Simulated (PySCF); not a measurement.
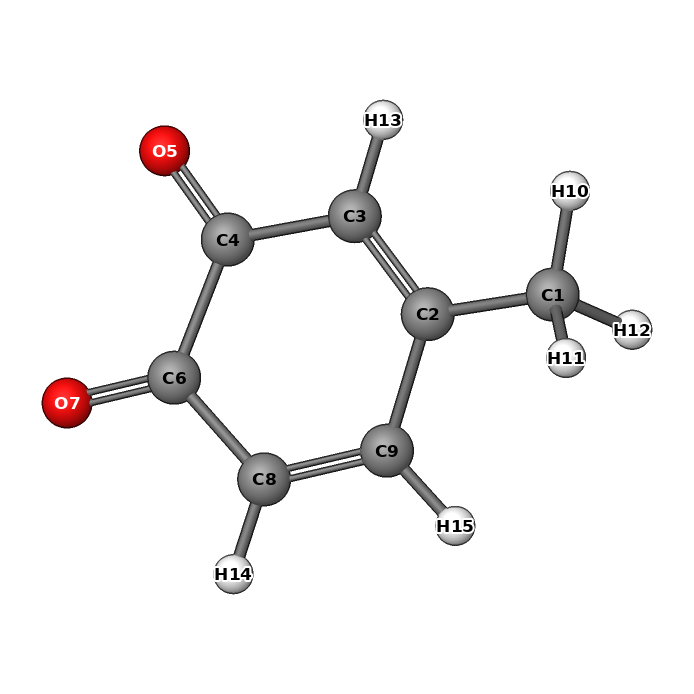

The questions are on isotropic NMR shieldings of the H atoms. Geometry: a frame of a GFN2-xTB molecular-dynamics simulation, not a minimum. Method: GIAO PBE0/pcSseg-1 NMR shielding, non-relativistic, gas phase (PySCF 2.14.0).

### Which H atom is the most shielded (lowest chemical shift)?

H12 (28.85 ppm).

### Which H atom is the least shielded (highest chemical shift)?

H15 (24.87 ppm).

### How wide is the range of H shifts?

3.98 ppm.

List the isotropic NMR shieldings of the H atoms.

| atom | σ (ppm) |
| --- | --- |
| H10 | 28.63 |
| H11 | 28.31 |
| H12 | 28.85 |
| H13 | 25.64 |
| H14 | 25.73 |
| H15 | 24.87 |

Time and hardware: the PBE0/pcSseg-1 NMR shielding run behind this (15 atoms in its input) needed 62 s of wall time on one thread (processor not recorded).
